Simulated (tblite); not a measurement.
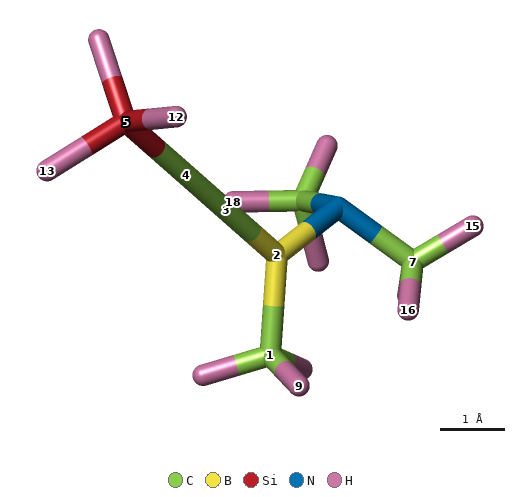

*The input geometry (stick view, seen at a tilt; atoms are numbered from 1 in the order of the input).*

Bond lengths as drawn: B–C 1.55 to 1.59 Å, B–N 1.51 Å, C–C 1.21 Å, C–H 1.09 to 1.13 Å, C–N 1.46 to 1.47 Å, C–Si 1.83 Å and H–Si 1.44 to 1.49 Å.

C₅H₁₂BNSi: geometry relaxation (part 1 of 4)

System: C₅H₁₂BNSi, SMILES CB(C#C[SiH3])N(C)C.
Method: GFN2-xTB geometry optimisation, gas phase (tblite 0.8.0).

It belongs to a series of runs on one base structure; here: H on B replaced by NMe2.

## The program's output
```
step      E/eV     max force
  0    -615.09033    1.615
  1    -615.25437    1.133
  2    -615.37777    4.025
  3    -615.48995    2.241
  4    -615.56253    1.236
  5    -615.65824    0.598
  6    -615.70961    0.820
  7    -615.75440    0.748
  8    -615.78915    0.412
  9    -615.82168    0.477
 10    -615.85872    0.533
 11    -615.90167    0.533
 12    -615.94440    0.514
 13    -615.98405    0.427
 14    -616.02141    0.363
 15    -616.05780    0.455
 16    -616.09254    0.463
 17    -616.12391    0.362
 18    -616.15353    0.392
 19    -616.18723    0.386
 20    -616.22767    0.478
 21    -616.26520    0.427
 22    -616.29281    0.419
 23    -616.29738    0.888
 24    -616.33648    0.330
 25    -616.35891    0.222
 26    -616.39143    0.393
 27    -616.40429    0.263
 28    -616.42362    0.338
 29    -616.44309    0.420
 30    -616.47224    0.528
 31    -616.49935    0.568
 32    -616.52612    0.411
 33    -616.55584    0.446
 34    -616.59188    0.528
 35    -616.63130    0.532
 36    -616.66652    0.444
 37    -616.69524    0.562
 38    -616.71870    0.598
 39    -616.73840    0.462
 40    -616.75346    0.427
 41    -616.76494    0.265
 42    -616.77354    0.269
 43    -616.78319    0.334
 44    -616.79262    0.279
 45    -616.79904    0.171
 46    -616.80470    0.143
 47    -616.80945    0.148
 48    -616.81373    0.134
 49    -616.81735    0.145
 50    -616.82107    0.180
 51    -616.82537    0.173
 52    -616.83075    0.172
 53    -616.83697    0.238
 54    -616.84398    0.283
 55    -616.85192    0.250
 56    -616.86110    0.248
 57    -616.87089    0.219
 58    -616.88061    0.220
 59    -616.89058    0.234
 60    -616.90077    0.224
 61    -616.90972    0.264
 62    -616.91651    0.168
 63    -616.92002    0.204
 64    -616.92617    0.150
 65    -616.93160    0.265
 66    -616.93837    0.275
 67    -616.94408    0.264
 68    -616.95022    0.166
 69    -616.95617    0.185
 70    -616.96130    0.247
 71    -616.96727    0.316
 72    -616.97424    0.217
 73    -616.98078    0.183
 74    -616.98535    0.155
 75    -616.98906    0.208
 76    -616.99241    0.134
 77    -616.99697    0.116
 78    -616.99864    0.081
 79    -616.99973    0.061
 80    -617.00022    0.050
 81    -617.00068    0.040
 82    -617.00121    0.044
 83    -617.00183    0.056
 84    -617.00241    0.054
 85    -617.00294    0.050
 86    -617.00351    0.077
 87    -617.00427    0.096
 88    -617.00519    0.096
 89    -617.00613    0.073
 90    -617.00708    0.080
 91    -617.00824    0.088
 92    -617.00983    0.101
 93    -617.01173    0.106
 94    -617.01351    0.109
 95    -617.01469    0.078
 96    -617.01568    0.080
 97    -617.01651    0.090
 98    -617.01737    0.066
 99    -617.01792    0.039
100    -617.01832    0.047
101    -617.01879    0.068
102    -617.01941    0.079
103    -617.02014    0.055
104    -617.02092    0.054
105    -617.02168    0.062
106    -617.02229    0.062
107    -617.02253    0.089
108    -617.02306    0.052
109    -617.02342    0.047
110    -617.02396    0.078
111    -617.02437    0.063
112    -617.02480    0.032
113    -617.02509    0.028
114    -617.02521    0.022
115    -617.02528    0.015
116    -617.02533    0.016
117    -617.02537    0.017
118    -617.02542    0.017
119    -617.02548    0.022
120    -617.02554    0.020
121    -617.02560    0.019
122    -617.02568    0.028
123    -617.02577    0.024
124    -617.02588    0.030
125    -617.02602    0.035
126    -617.02623    0.034
127    -617.02649    0.030
128    -617.02673    0.032
129    -617.02694    0.043
130    -617.02721    0.066
131    -617.02754    0.070
132    -617.02822    0.082
133    -617.02955    0.111
134    -617.03116    0.137
135    -617.02660    0.369
136    -617.03290    0.057
137    -617.03360    0.072
138    -617.03461    0.060
139    -617.03517    0.139
140    -617.03622    0.078
141    -617.03715    0.058
142    -617.03819    0.052
143    -617.03905    0.072
144    -617.03984    0.074
145    -617.04105    0.072
146    -617.04202    0.060
147    -617.04265    0.036
148    -617.04285    0.066
149    -617.04307    0.035
150    -617.04321    0.021
151    -617.04338    0.028
152    -617.04352    0.022
153    -617.04361    0.022
154    -617.04367    0.019
155    -617.04370    0.020
156    -617.04374    0.018
157    -617.04380    0.022
158    -617.04386    0.022
159    -617.04395    0.023
160    -617.04405    0.026
161    -617.04418    0.028
162    -617.04431    0.022
163    -617.04439    0.012
164    -617.04443    0.011
165    -617.04444    0.009
```

## Trajectory as extended XYZ (Å, eV, eV/Å), 41 of the 166 frames kept, from step=0 to step=165
```
20
Properties=species:S:1:pos:R:3:forces:R:3 step=0 energy=-615.09033
C    -0.6038    0.2491   -2.0701    0.4940  -0.1740   0.3440
B    -0.1859    0.0840   -0.5433    0.9420   0.1890   0.7850
C     1.3142    0.1467   -0.1490   -1.2430  -0.2500  -0.1080
C     2.4867    0.2186    0.1526   -0.3800   0.0200  -0.1240
Si    4.2543    0.3066    0.6104    0.6870   0.0950  -0.4890
N    -1.2718   -0.0441    0.4976   -0.8170  -0.2610  -1.3680
C    -2.3821    0.8197    0.0728   -0.0200   0.3340  -0.1940
C    -1.8443   -1.3893    0.4396    0.7570  -0.4900  -0.6310
H    -0.3789    1.2838   -2.3946   -0.5250  -0.6080  -0.0620
H     0.0042   -0.4119   -2.7106   -0.3910   0.2620   0.1740
H    -1.6672   -0.0317   -2.1005    0.5580   0.3840  -0.8830
H     4.6320    1.6908    0.9190   -0.0810  -0.0580   0.0420
H     5.0822   -0.1717   -0.5269   -0.1970   0.1330   0.1340
H     4.4853   -0.6102    1.7010    0.0370  -0.1880   0.4280
H    -2.8603    1.3454    0.9079    0.3080  -0.0400  -0.1800
H    -1.9570    1.4789   -0.6837   -0.5890   0.7600   0.5050
H    -3.1567    0.1990   -0.4419    0.1050   0.8580   0.3430
H    -1.0475   -2.0496    0.0648   -0.2950  -0.3700   0.7040
H    -2.2790   -1.7019    1.3925    0.1890  -0.0090  -0.1950
H    -2.6298   -1.4016   -0.3696    0.4630  -0.5850   0.7750
20
Properties=species:S:1:pos:R:3:forces:R:3 step=4 energy=-615.56253
C    -0.5698    0.2413   -2.0367   -0.0260   0.1070  -0.3700
B    -0.1726    0.0984   -0.5117   -0.0900  -0.0090  -0.3340
C     1.2777    0.1233   -0.1288    1.1100  -0.0890   0.5360
C     2.4691    0.2204    0.1439   -0.8430  -0.0940  -0.2040
Si    4.2674    0.3033    0.5890   -0.1430  -0.1130   0.1770
N    -1.3059   -0.0617    0.4015    0.0250   0.0450   0.1990
C    -2.3842    0.8424    0.0560   -0.0970   0.0610  -0.0530
C    -1.8114   -1.4148    0.4224   -0.0100  -0.1240   0.0520
H    -0.4183    1.2480   -2.4053    0.0650   0.2340  -0.1450
H    -0.0109   -0.4039   -2.7039    0.2850  -0.1240   0.0190
H    -1.6203   -0.0008   -2.1747   -0.0190   0.0030  -0.1840
H     4.6250    1.6880    0.9230   -0.0630  -0.0720   0.0040
H     5.0760   -0.1657   -0.5327    0.0240  -0.0040  -0.1450
H     4.4860   -0.6138    1.7252   -0.0400   0.1640  -0.0830
H    -2.8316    1.3468    0.9092    0.2060   0.0010   0.2830
H    -2.0057    1.5671   -0.6491   -0.1630   0.5580   0.0760
H    -3.1740    0.2691   -0.4278   -0.4390   0.2370  -0.2050
H    -1.0402   -2.1087    0.1191    0.2140  -0.3010   0.2700
H    -2.2533   -1.7003    1.3744    0.1440   0.0270   0.2590
H    -2.6081   -1.4677   -0.3251   -0.1410  -0.5090  -0.1530
20
Properties=species:S:1:pos:R:3:forces:R:3 step=8 energy=-615.78915
C    -0.5462    0.2613   -2.0868    0.0640   0.1000  -0.0540
B    -0.1736    0.1000   -0.5431   -0.1940  -0.0830  -0.0970
C     1.2694    0.0753   -0.0664   -0.2880  -0.0310  -0.2760
C     2.4594    0.2108    0.1417    0.0740  -0.1200   0.1160
Si    4.2559    0.2866    0.5880   -0.0740   0.0160  -0.0910
N    -1.3315   -0.0721    0.3390   -0.1010  -0.1000  -0.3610
C    -2.4110    0.8782    0.0388    0.0000  -0.1110   0.1720
C    -1.7964   -1.4580    0.4256   -0.0710   0.1470   0.1710
H    -0.4198    1.2749   -2.4519    0.2790   0.0570  -0.1840
H     0.0448   -0.4162   -2.6997    0.1600   0.1830  -0.0590
H    -1.5933    0.0168   -2.2646    0.0510  -0.0670   0.0270
H     4.6043    1.6687    0.9266   -0.0310   0.0210   0.0010
H     5.0658   -0.1589   -0.5558   -0.0800   0.0080   0.0370
H     4.4798   -0.5919    1.7367    0.0100  -0.0340   0.0370
H    -2.7685    1.3363    0.9653   -0.0430  -0.1930   0.1150
H    -2.0765    1.7135   -0.5917    0.0740  -0.3660   0.1420
H    -3.2607    0.3812   -0.4525    0.0760   0.1490   0.0440
H    -1.0019   -2.1866    0.2180   -0.0530   0.4020   0.0730
H    -2.2035   -1.6877    1.4130   -0.0300   0.1260   0.0970
H    -2.6016   -1.6216   -0.3123    0.1760  -0.1030   0.0910
20
Properties=species:S:1:pos:R:3:forces:R:3 step=12 energy=-615.94440
C    -0.5063    0.3140   -2.1643    0.1380   0.0270   0.1130
B    -0.2094    0.0819   -0.6131    0.0230   0.1640  -0.0560
C     1.2218    0.0236   -0.0951    0.3370  -0.0900  -0.1090
C     2.4092    0.1549    0.1631   -0.3010  -0.1130  -0.0610
Si    4.2210    0.2763    0.5762   -0.2950  -0.0430   0.1620
N    -1.3838   -0.1067    0.2053   -0.0030   0.0040   0.1900
C    -2.4421    0.8737    0.0722   -0.0250   0.0180  -0.1120
C    -1.8085   -1.4586    0.4765    0.1450  -0.1140  -0.0120
H    -0.3297    1.3174   -2.5519   -0.0890  -0.1310  -0.0060
H     0.1458   -0.3645   -2.7171   -0.0810   0.1160  -0.1180
H    -1.5479    0.0172   -2.3374    0.3310   0.2660  -0.2900
H     4.5729    1.6566    0.9275   -0.0820   0.0190  -0.0460
H     5.0310   -0.1527   -0.5675   -0.0620  -0.0340  -0.0250
H     4.4760   -0.5790    1.7482   -0.0180   0.0140  -0.1150
H    -2.7304    1.2563    1.0581   -0.1060  -0.2290  -0.0240
H    -2.0979    1.7281   -0.5011    0.2720   0.1280  -0.0180
H    -3.3245    0.5069   -0.4606   -0.1440  -0.2740   0.1750
H    -0.9683   -2.1257    0.3300    0.3440  -0.0960   0.1140
H    -2.1814   -1.6271    1.4900   -0.2110   0.2490  -0.0300
H    -2.5525   -1.7821   -0.2712   -0.1730   0.1200   0.2690
20
Properties=species:S:1:pos:R:3:forces:R:3 step=16 energy=-616.09254
C    -0.4196    0.3838   -2.2349   -0.0490   0.0190  -0.2720
B    -0.2507    0.0899   -0.6865    0.0340  -0.1510  -0.0330
C     1.1736   -0.0686   -0.1743   -0.2590  -0.1150   0.1170
C     2.3275    0.0628    0.1847    0.2300   0.0210  -0.0500
Si    4.1260    0.2586    0.5836    0.2050   0.0110  -0.1200
N    -1.4496   -0.1527    0.0622    0.2310   0.0560   0.0640
C    -2.4787    0.8657    0.0909    0.0890  -0.1340  -0.0010
C    -1.7782   -1.4745    0.5408    0.0640   0.1680   0.0870
H    -0.2396    1.3544   -2.6704    0.0640   0.4150   0.1960
H     0.2551   -0.2782   -2.7700    0.1650  -0.1490  -0.0120
H    -1.4228    0.0864   -2.5106   -0.2640   0.0810  -0.2120
H     4.5049    1.6437    0.9146   -0.2160  -0.0440  -0.0580
H     4.9571   -0.1505   -0.5735   -0.2320   0.0120   0.1410
H     4.4654   -0.5697    1.7417   -0.0570  -0.1000   0.0400
H    -2.7128    1.0982    1.1427   -0.0190   0.0000  -0.2190
H    -2.0670    1.7610   -0.3831   -0.1980  -0.1010   0.1130
H    -3.4175    0.5953   -0.4147    0.1550  -0.1630   0.0170
H    -0.8600   -2.0668    0.5027   -0.2110  -0.0120   0.1720
H    -2.2001   -1.4853    1.5563    0.1420   0.1150  -0.1150
H    -2.5181   -1.9427   -0.1342    0.1270   0.0710   0.1460
20
Properties=species:S:1:pos:R:3:forces:R:3 step=21 energy=-616.26520
C    -0.3527    0.4638   -2.3723   -0.0640  -0.0230   0.2880
B    -0.2690    0.0455   -0.8149    0.0230  -0.0990  -0.0040
C     1.1158   -0.1948   -0.2176    0.1980   0.0770  -0.2150
C     2.2639   -0.0352    0.1620   -0.2280  -0.0450  -0.0620
Si    4.0426    0.2306    0.5960   -0.1020  -0.0940   0.0680
N    -1.4316   -0.1796   -0.0326   -0.2120  -0.1060   0.0720
C    -2.4780    0.7977    0.1050   -0.1000   0.1630  -0.0160
C    -1.7189   -1.4231    0.6357    0.0190  -0.1090   0.0460
H    -0.1264    1.4928   -2.6780    0.0360  -0.3380   0.2580
H     0.3838   -0.1998   -2.8420   -0.2060   0.3110  -0.1810
H    -1.3457    0.2164   -2.7701    0.3030   0.1180   0.0710
H     4.3423    1.6377    0.8794   -0.1360   0.0220   0.0420
H     4.8202   -0.1661   -0.5707    0.1190  -0.0860  -0.1780
H     4.4282   -0.6019    1.7408   -0.0670   0.0090   0.0270
H    -2.7201    0.9300    1.1638    0.1150  -0.0400   0.1630
H    -2.0976    1.7469   -0.2518   -0.1470   0.1620  -0.2290
H    -3.4317    0.5612   -0.3766    0.0890  -0.1870  -0.3220
H    -0.8132   -2.0101    0.7408    0.1590  -0.0170   0.0790
H    -2.1805   -1.2730    1.6117    0.1260   0.1530   0.2150
H    -2.4365   -2.0285    0.0593    0.0730   0.1290  -0.1230
20
Properties=species:S:1:pos:R:3:forces:R:3 step=25 energy=-616.35891
C    -0.3508    0.4719   -2.3652    0.0980   0.0570  -0.0050
B    -0.2717    0.0108   -0.8408   -0.1040  -0.0290   0.1850
C     1.1129   -0.2165   -0.2559    0.0010  -0.0930  -0.2010
C     2.2498   -0.0568    0.1429    0.0520  -0.0360   0.0550
Si    4.0173    0.2127    0.6020    0.1010  -0.0100  -0.1930
N    -1.4183   -0.1837   -0.0320    0.1360   0.1640   0.0210
C    -2.4759    0.7814    0.1008   -0.1080  -0.0010  -0.1360
C    -1.6950   -1.4021    0.6728    0.0140  -0.0570   0.1650
H    -0.0981    1.5007   -2.6025    0.0720   0.1000   0.1750
H     0.3775   -0.1458   -2.8858    0.0900   0.0320  -0.1590
H    -1.3129    0.2734   -2.8253   -0.1890   0.0140   0.1150
H     4.2697    1.6408    0.8732   -0.0960  -0.1590   0.0300
H     4.7959   -0.1857   -0.5867   -0.0050   0.0210   0.1160
H     4.4050   -0.6209    1.7467   -0.0640   0.0500  -0.0010
H    -2.7207    0.8980    1.1635    0.0230   0.0050  -0.0200
H    -2.1361    1.7439   -0.2650   -0.0640   0.0680  -0.1760
H    -3.3941    0.4861   -0.4127   -0.1070  -0.0210  -0.1460
H    -0.8009   -2.0008    0.8032    0.2110   0.0360   0.0440
H    -2.1525   -1.2001    1.6428    0.0750  -0.0140   0.1630
H    -2.4062   -1.9967    0.0918   -0.1350  -0.1290  -0.0340
20
Properties=species:S:1:pos:R:3:forces:R:3 step=29 energy=-616.44309
C    -0.3312    0.5057   -2.3845   -0.0970  -0.0230   0.0420
B    -0.2783   -0.0412   -0.8799    0.2030   0.0660  -0.1300
C     1.1202   -0.2882   -0.3486    0.0070  -0.1620   0.0780
C     2.2287   -0.1123    0.1161   -0.0630  -0.1370  -0.0930
Si    3.9833    0.1790    0.5822   -0.0620  -0.0640   0.0770
N    -1.3682   -0.1630   -0.0024   -0.2420  -0.2010   0.0640
C    -2.4885    0.7404    0.0626    0.0430   0.0730  -0.0320
C    -1.6501   -1.3626    0.7585    0.1140   0.0620  -0.1090
H    -0.0347    1.5504   -2.4452   -0.1030   0.0490  -0.0640
H     0.3963   -0.0495   -2.9821   -0.0520   0.0840   0.0860
H    -1.3007    0.3801   -2.8766    0.1220   0.1680   0.2220
H     4.1292    1.6095    0.8682    0.0590  -0.0020   0.0300
H     4.7606   -0.2149   -0.5906    0.1790   0.0000  -0.0430
H     4.3514   -0.6368    1.7478   -0.0130   0.0520  -0.0340
H    -2.7388    0.8489    1.1303   -0.1910   0.1030  -0.3040
H    -2.2115    1.7225   -0.3194   -0.0290  -0.1120  -0.1050
H    -3.3582    0.3621   -0.4857   -0.0920   0.0620   0.0640
H    -0.7485   -1.9553    0.9150   -0.0250   0.1120  -0.0400
H    -2.0927   -1.0977    1.7272    0.0800  -0.1780  -0.0940
H    -2.3734   -1.9664    0.1748    0.1610   0.0480   0.3850
20
Properties=species:S:1:pos:R:3:forces:R:3 step=33 energy=-616.55584
C    -0.3065    0.5684   -2.3709   -0.0470   0.1770   0.1590
B    -0.2636   -0.0742   -0.9159   -0.3090  -0.2620   0.1700
C     1.1234   -0.4368   -0.4404   -0.2300   0.0010   0.2110
C     2.2049   -0.2291    0.0669    0.2780  -0.1580  -0.0940
Si    3.9397    0.1268    0.5495    0.0900   0.0110  -0.0120
N    -1.3501   -0.1635   -0.0179   -0.1220  -0.1070  -0.0670
C    -2.5104    0.6977   -0.0249   -0.1680  -0.0360  -0.0610
C    -1.5720   -1.3072    0.8449   -0.0270  -0.0750   0.0710
H    -0.0056    1.6069   -2.2906    0.0420   0.2350  -0.1460
H     0.3949    0.0922   -3.0591   -0.0860   0.0220   0.1950
H    -1.2881    0.5453   -2.8255   -0.1840   0.0120  -0.0630
H     4.0090    1.5552    0.8803    0.0620   0.0190  -0.0770
H     4.8005   -0.2373   -0.5887   -0.0040   0.0730   0.1280
H     4.2902   -0.6323    1.7465    0.0620  -0.1260   0.0790
H    -2.8366    0.8514    1.0057    0.0440   0.0820   0.1090
H    -2.2954    1.6712   -0.4513    0.1840   0.0100  -0.1530
H    -3.3691    0.2734   -0.5536    0.0050  -0.1580  -0.1770
H    -0.6580   -1.8674    1.0092    0.1570   0.0230  -0.1200
H    -1.9987   -1.0633    1.8235    0.1930   0.4020  -0.0130
H    -2.3137   -1.9667    0.3800    0.0610  -0.1430  -0.1410
```

Time and hardware: the GFN2-xTB geometry optimisation behind this (20 atoms in its input) took 4.4 s (wall time) on one thread of Intel Xeon at 2.5 GHz, with a peak memory of 0.18 GiB. The host was shared, so the time is rough.
